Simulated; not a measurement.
# Interface layers in NbN/MoS2/NbN, part 7 of 7

Aim: how does a layer inserted at one face change the conductance of NbN/MoS2/NbN? Both electrodes are NbN rock salt(111); the barrier is MoS2 2H layers (two layers in the relaxed core). In the first transport cell, after relaxation, the nearest pair of electrode and barrier is N–S at 3.30 Å, at a slant, too long for a bond, at the lower face and N–S at 3.30 Å, at a slant, too long for a bond, at the upper one. A gap without bonds adds to the barrier. Added layers are forced onto the same net, whatever their own spacing. All share a net of side 3.125 Å, which strains the lower electrode by +0.0 % and the barrier by -1.4 %, against typed lattice constants near PBE's. The first steps treat the bulk electrodes alone.

PBE+D3(BJ) DFT, plane waves, PAW files (the session's first sound run).

So far. Step 8 (Conductance on a fine mesh, inserted 1 monolayer of Mn …): G = 6.9e11 S/m² (1/G = 1.46 Ω µm²), 0.22 times the clean junction. The largest error estimate is 100 %, from the leads' potential steps. In the worse lead the potential repeats within 68 meV, which the program flags as too much for a lead, so G carries that doubt. Step 9 (Relaxation, 15 atoms, spin none, start network): The largest force component on a free atom ends at 0.015 eV/Å.

### 10. Transmission over a wide range of energy, inserted 1 monolayer of Mg at the left face, gap between the electrodes 15.11 Å (continued)

Level of this step: PBE DFT, plane waves, PAW files; ballistic transmission by layer matching between semi-infinite leads.

One spin. Transmission, zone mean against energy, zero at the Fermi level:

```
energy (eV)  transmission, zone mean
    -3.0000                   9.7e-4
    -2.8000                   4.3e-4
    -2.5000                   9.1e-4
    -2.3000                   0.0115
    -2.0000                  0.00871
    -1.8000                   9.7e-4
    -1.6000                   0.0200
    -1.5000                  0.00438
    -1.3000                   0.0122
    -1.0000                  0.00115
    -0.8000                  0.00382
    -0.5000                   4.0e-4
    -0.3000                  0.00185
     0.0000                   9.9e-4
     0.2000                  0.00159
     0.5000                   6.9e-4
     0.7000                  0.00234
     1.0000                  0.00765
     1.2000                   0.0850
     1.5000                   0.0344
     1.7000                    0.150
     2.0000                   0.0300
     2.2000                   0.0175
     2.3000                   0.0828
     2.5000                   0.0583
     2.7000                   0.0104
     3.0000                   4.2e-4
```

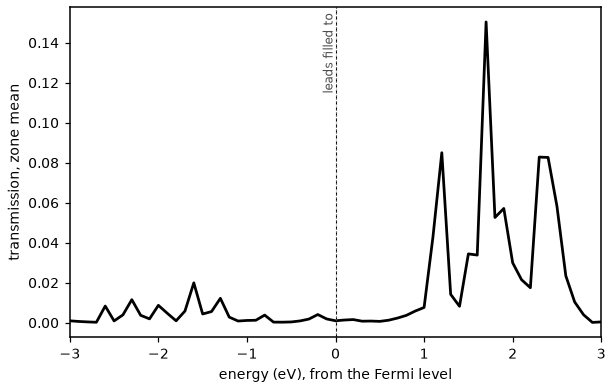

Transmission, zone mean against energy.

At the Fermi level the transmission is 9.9e-4, as a zone mean for one spin on this coarse mesh. In the worse lead the potential repeats within 69 meV, which the program flags as too much for a lead, so G carries that doubt.

### 11. Conductance on a fine mesh, inserted 1 monolayer of Mg at the left face, gap between the electrodes 15.11 Å

The conductance of the changed junction, on the mesh and energies of the first conductance run.

Contents of input.yaml:

```yaml
crystal:
  lattice:
    - [3.125, 0.0, 0.0]
    - [-1.5625, 2.7063293868, 0.0]
    - [0.0, 0.0, 63.9436008286]
  atoms:
    - { symbol: "N", position: [0.66666667, 0.33333333, 0.1094714703] }
    - { symbol: Nb, position: [0.0, 0.0, 0.129076889] }
    - { symbol: "N", position: [0.33333333, 0.66666667, 0.1486823077] }
    - { symbol: Nb, position: [0.66666667, 0.33333333, 0.1682877264] }
    - { symbol: "N", position: [0.0, 0.0, 0.1878931452] }
    - { symbol: Nb, position: [0.33333333, 0.66666667, 0.2074985639] }
    - { symbol: "N", position: [0.66666667, 0.33333333, 0.2271039826] }
    - { symbol: Nb, position: [0.0, 0.0, 0.2467094013] }
    - { symbol: "N", position: [0.33333333, 0.66666667, 0.26631482] }
    - { symbol: Nb, position: [0.66666667, 0.33333333, 0.2859202387] }
    - { symbol: "N", position: [0.0, 0.0, 0.3055256574] }
    - { symbol: Nb, position: [0.33333333, 0.66666667, 0.3251310761] }
    - { symbol: "N", position: [0.66666667, 0.33333333, 0.3447364948] }
    - { symbol: Nb, position: [0.0, 0.0, 0.3643419136] }
    - { symbol: "N", position: [0.33333333, 0.66666667, 0.3849554933] }
    - { symbol: Mg, position: [0.66666667, 0.33333333, 0.402879286] }
    - { symbol: S, position: [0.0, 0.0, 0.4327567194] }
    - { symbol: Mo, position: [0.66666667, 0.33333333, 0.4590774438] }
    - { symbol: S, position: [0.0, 0.0, 0.4836531277] }
    - { symbol: S, position: [0.66666667, 0.33333333, 0.5291519511] }
    - { symbol: Mo, position: [0.0, 0.0, 0.5537426371] }
    - { symbol: S, position: [0.66666667, 0.33333333, 0.5783731198] }
    - { symbol: "N", position: [0.0, 0.0, 0.6211994343] }
    - { symbol: Nb, position: [0.33333333, 0.66666667, 0.6356580864] }
    - { symbol: "N", position: [0.66666667, 0.33333333, 0.6552635052] }
    - { symbol: Nb, position: [0.0, 0.0, 0.6748689239] }
    - { symbol: "N", position: [0.33333333, 0.66666667, 0.6944743426] }
    - { symbol: Nb, position: [0.66666667, 0.33333333, 0.7140797613] }
    - { symbol: "N", position: [0.0, 0.0, 0.73368518] }
    - { symbol: Nb, position: [0.33333333, 0.66666667, 0.7532905987] }
    - { symbol: "N", position: [0.66666667, 0.33333333, 0.7728960174] }
    - { symbol: Nb, position: [0.0, 0.0, 0.7925014361] }
    - { symbol: "N", position: [0.33333333, 0.66666667, 0.8121068548] }
    - { symbol: Nb, position: [0.66666667, 0.33333333, 0.8317122736] }
    - { symbol: "N", position: [0.0, 0.0, 0.8513176923] }
    - { symbol: Nb, position: [0.33333333, 0.66666667, 0.870923111] }
    - { symbol: "N", position: [0.66666667, 0.33333333, 0.8905285297] }
kpoints:
  mp_grid: { grid: [12, 12, 1] }
scf:
  occupations: { method: fermi_dirac, width: 0.1 }
  max_iter: 150
hamiltonian:
  xc: pbe
output:
  transmission:
    kmesh: [30, 30]
    e_range: [-0.26, 0.27]
    de: 0.0375
    leads: [[6, 8], [29, 31]]
```

The run is started by

```console
> dft run input.yaml --threads 8 --pin off --max-ram 24576MiB --backend cpu --events-out ev --progress --plain --runs-dir out
```

Numbers of over 12 decimals in the logs are rounded to 6 here.

What it wrote:

```text
[...]
Crystal: 37 atoms, lattice volume = 540.789 Å³
Basis set: ecut = 420 eV, 10473 PW (Γ)
Bands: 199, of which v1, the nominal top of the filled ones, is band 162 counted from 1 (161 counted from 0)
Symmetry: 6 space group operations
[...]
k-points: 19 of 144 (time reversal used)
[...]
channels       : 1.842222e0 a spin
[...]
slowest decay  : 0.0051 /Å at (0.2667, 0.1667)
[...]
filled         : 18.7 meV under the level at which it is neutral
    channels       : 1.842222e0 a spin
[...]
slowest decay  : 0.0050 /Å at (0.2667, 0.1667)
  junction   : crystal 0 to crystal 1, 15.66 to 48.05 Å
    transmission   : 2.019833e-3 a spin
[...]
resistance     : 5.5489e-1 Ω µm² beyond half of each lead's own
[key lines of the parts left out:]
SCF converged after 11 iterations
Free energy (F): -85350.966155 eV
Fermi energy:    12.439898 eV
```

Elapsed: 2.7 min, on 8 threads of Arm Neoverse V2, shared host; peak memory 4.7 GiB; 17 min of CPU time.

G = 1.8e12 S/m² (1/G = 0.555 Ω µm²), 0.58 times the clean junction, a change inside the error estimates. The largest error estimate is 127 %, from the leads' potential steps. In the worse lead the potential repeats within 69 meV, which the program flags as too much for a lead, so G carries that doubt.

### 12. The runs side by side

This step: Conductance with and without an inserted layer.

No new run: the results side by side.

Ladder, by row:

```
                             level        run  G (S/m²)  resistance beyond half of each lead's own (Ω µm²)  core seconds
                             clean  converged   3.12e12                                             0.3201           705
1 monolayer of Mn at the left face  converged   6.86e11                                              1.458          2588
1 monolayer of Mg at the left face  converged   1.80e12                                             0.5549         992.1
```

### 13. Results

* conductance, clean: 3.1e12 S/m²
* conductance, 1 monolayer of Mn at the left face: 6.9e11 S/m²
* conductance, 1 monolayer of Mg at the left face: 1.8e12 S/m²

**Reading.** With 1 monolayer of Mn at the left face the conductance is 0.22 times that of the clean junction. With 1 monolayer of Mg at the left face the conductance is 0.58 times that of the clean junction, a change inside the error estimates. The program's largest error estimate on these conductances is 146 %, from the leads' potential steps, in the run that gave 3.1e12 S/m², so that value may be off by a large factor, and what is derived from it shares the doubt. In 3 of these 3 runs a lead's potential steps by more than 25 meV, which the program flags as too much. No spin-orbit coupling, phonons, disorder or image charges enter; the interfaces are ordered, one cell wide and lattice-matched by strain. Semilocal gaps are too small, which can bring a band edge of the barrier nearer to the Fermi level than it is.

[Logs are printed without paths, hosts, clocks, repeated set-up lines and the standing remarks that a program may print on its own settings, such as how far it seeks lower states.]

[Hosts, paths, dates, database ids (printed as entryN), source tags and the programs' standing remarks are cut or masked in the printed files.]
